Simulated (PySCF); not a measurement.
**NMR shielding calculation, with input and output: C₆H₄FNO₂**

System: C₆H₄FNO₂.
Method: GIAO wB97X-D/pcSseg-2 NMR shielding, non-relativistic, gas phase (PySCF 2.14.0).

The geometry comes from this level: PBE0-D3(BJ)/def2-TZVP. Figures and captions count atoms from 1; the log counts them from 0 in places.

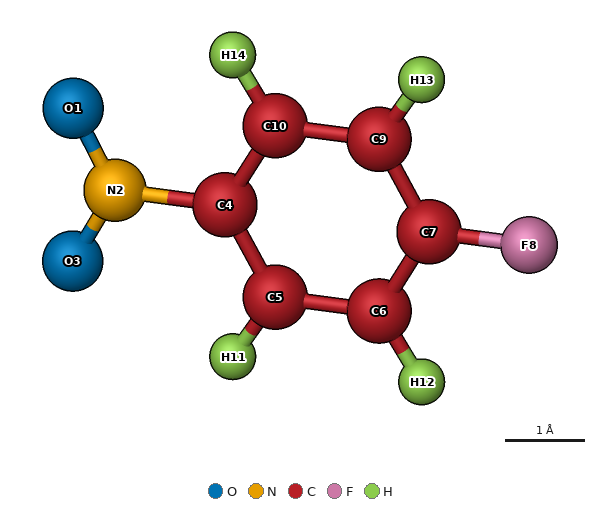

Fig. 1: The structure as given in the input (ball-and-stick view, seen at a tilt; atoms are numbered from 1 in the order of the input).

### Input file
```
{"job": {"kind": "nmr", "xc": "wB97X-D", "basis": "pcSseg-2", "pop": false}, "charge": 0, "multiplicity": 1}
O      2.818542     1.214366    -0.292465
N      2.299716     0.120440    -0.353336
O      2.886328    -0.915207    -0.583263
C      0.855833     0.044206    -0.132305
C      0.234411    -1.192299    -0.183040
C     -1.129867    -1.266477     0.025988
C     -1.826938    -0.097779     0.278405
F     -3.141213    -0.167143     0.479424
C     -1.210653     1.140358     0.330024
C      0.153886     1.210685     0.121201
H      0.824360    -2.075693    -0.384272
H     -1.657710    -2.210790    -0.003616
H     -1.799972     2.025512     0.531033
H      0.682650     2.153246     0.151298
```

The first line tells a small driver script what to run in PySCF; the rest is the geometry in Å.

Run on 2 CPU threads, shared host.

Run as:
```bash
OMP_NUM_THREADS=2 python <driver script> task.json out
```

### The program's output
```
coarse grid: 13320 points
cycle   1  E = -535.7019611112  dE =  2.678e+00  |g| = 1.327e+00  |ddm| = 3.347e+00
cycle   2  E = -535.4343968511  dE =  2.676e-01  |g| = 1.944e+00  |ddm| = 2.145e+00
cycle   3  E = -536.0156790941  dE = -5.813e-01  |g| = 9.913e-02  |ddm| = 1.305e+00
cycle   4  E = -536.0168698467  dE = -1.191e-03  |g| = 7.020e-02  |ddm| = 1.258e-01
cycle   5  E = -536.0179655932  dE = -1.096e-03  |g| = 1.595e-02  |ddm| = 5.748e-02
cycle   6  E = -536.0180382866  dE = -7.269e-05  |g| = 4.773e-03  |ddm| = 1.894e-02
cycle   7  E = -536.0180478191  dE = -9.533e-06  |g| = 1.966e-03  |ddm| = 8.413e-03
final grid: 133752 points
cycle   8  E = -536.0168964243  dE = -2.599e-04  |g| = 1.100e-02  |ddm| = 1.013e-01
cycle   9  E = -536.0168910848  dE =  5.340e-06  |g| = 1.306e-02  |ddm| = 1.834e-02
cycle  10  E = -536.0169164022  dE = -2.532e-05  |g| = 1.418e-03  |ddm| = 8.579e-03
cycle  11  E = -536.0169165690  dE = -1.668e-07  |g| = 1.194e-03  |ddm| = 1.746e-03
cycle  12  E = -536.0169168138  dE = -2.448e-07  |g| = 2.873e-04  |ddm| = 9.753e-04
cycle  13  E = -536.0169168313  dE = -1.750e-08  |g| = 7.588e-05  |ddm| = 3.106e-04
cycle  14  E = -536.0169168342  dE = -2.874e-09  |g| = 5.379e-05  |ddm| = 1.284e-04
cycle  15  E = -536.0169168353  dE = -1.126e-09  |g| = 1.215e-05  |ddm| = 9.097e-05
cycle  16  E = -536.0169168354  dE = -9.800e-11  |g| = 5.027e-06  |ddm| = 2.893e-05
```

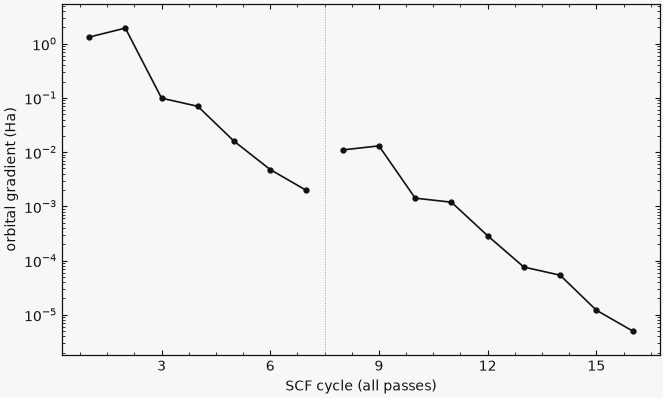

Fig. 2: Convergence of the self-consistent field: orbital gradient against the SCF cycle. The dotted line marks the change from a coarse to the final integration grid. The first 7 cycles use a coarse grid, the final grid takes over at cycle 8, and the field converges after 16 cycles in all.

```
converged SCF energy = -536.0169168354

GIAO shielding tensors (ppm)
atom      isotropic    diamagn.    paramagn.     s11        s22        s33       span
  0 O     -293.951     395.060    -689.010   -643.819   -434.402    196.369    840.188
  1 N     -146.472     306.751    -453.223   -296.859   -193.081     50.522    347.381
  2 O     -293.924     395.064    -688.988   -643.755   -434.372    196.354    840.109
  3 C       31.536     258.801    -227.266    -48.745     36.647    106.706    155.451
  4 C       46.799     253.210    -206.411    -50.995     13.371    178.023    229.018
  5 C       60.770     253.758    -192.988    -26.393     40.984    167.719    194.113
  6 C        4.208     252.287    -248.079    -94.725     25.062     82.286    177.011
  7 F      285.038     469.746    -184.707    197.921    279.139    378.055    180.134
  8 C       60.766     253.742    -192.976    -26.396     40.979    167.716    194.112
  9 C       46.799     253.224    -206.425    -51.004     13.382    178.021    229.025
 10 H       22.732      31.170      -8.438     19.027     22.552     26.616      7.589
 11 H       24.216      30.529      -6.312     20.820     24.314     27.515      6.696
 12 H       24.217      30.531      -6.314     20.819     24.315     27.516      6.697
 13 H       22.733      31.174      -8.441     19.031     22.553     26.614      7.584
```

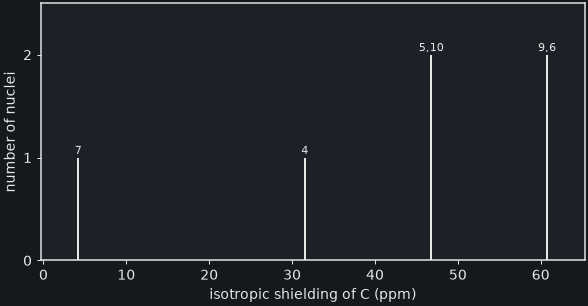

Fig. 3: Isotropic shieldings of the carbon nuclei in this fixed geometry, labelled by atom number; shielding grows to the right, so chemical shift grows to the left. The least shielded is C7 (4.2 ppm), the most shielded C6 (60.8 ppm).

### Key numbers

```json
{"quantity": "outcome", "value": "converged"}
{"quantity": "total energy", "value": "−536.016917 hartree"}
{"quantity": "HOMO", "value": "−9.92 eV"}
{"quantity": "LUMO", "value": "−0.86 eV"}
{"quantity": "dipole moment", "value": "3.24 D"}
{"quantity": "isotropic shielding, O", "value": "−294.0 ppm"}
{"quantity": "isotropic shielding, N", "value": "−146.5 ppm"}
{"quantity": "isotropic shielding, C", "value": "4.2 to 60.8 ppm"}
{"quantity": "isotropic shielding, F", "value": "285.0 ppm"}
{"quantity": "isotropic shielding, H", "value": "22.7 to 24.2 ppm"}
{"quantity": "wall time", "value": "47 s (CPU time 1.8 min)"}
{"quantity": "peak memory", "value": "2.8 GiB"}
```

Hardware used: 2 threads of AMD EPYC 9R45. The machine was shared with other jobs.
